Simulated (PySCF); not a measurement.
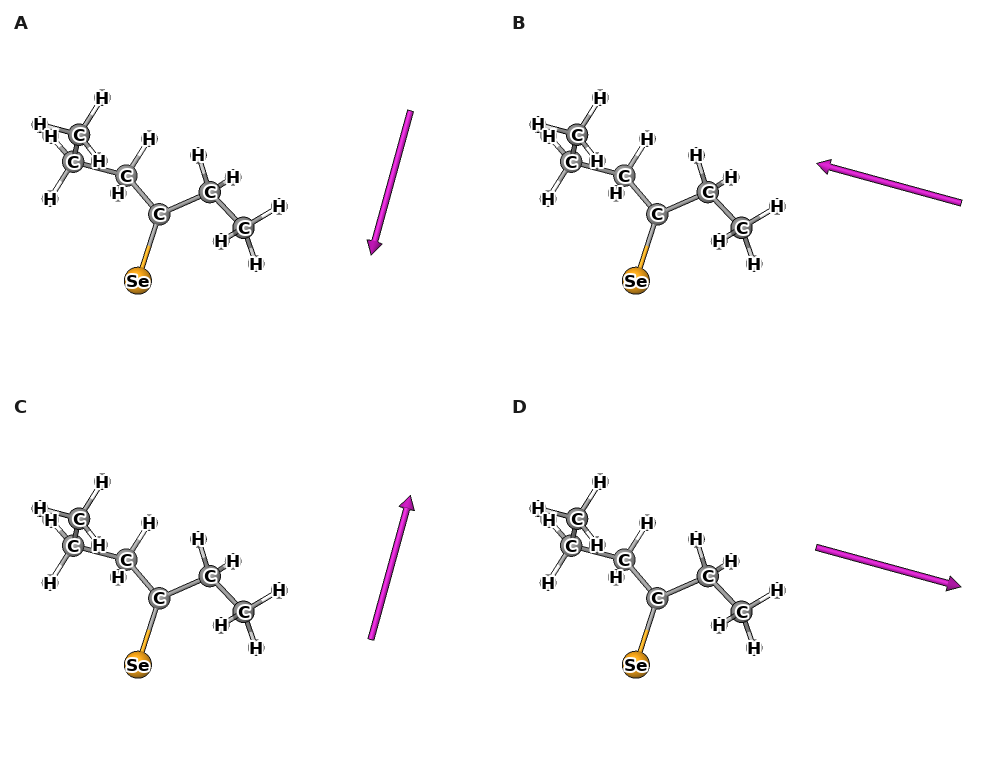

The same molecule four times, each with an arrow. The computed structure is the end point of a PBE0-D3(BJ)/def2-SVP optimisation. No frequency run is at hand to confirm it as a minimum. Properties computed with PBE0/pcSseg-1 in acetone (IEF-PCM) (PySCF 2.14.0).

Which arrow points along the dipole moment, from the negative to the positive end?

Answer. C. The dipole moment is 4.02 D.

The PBE0/pcSseg-1 NMR shielding run behind this (19 atoms in its input) needed 51 s of wall time on one thread (processor not recorded).
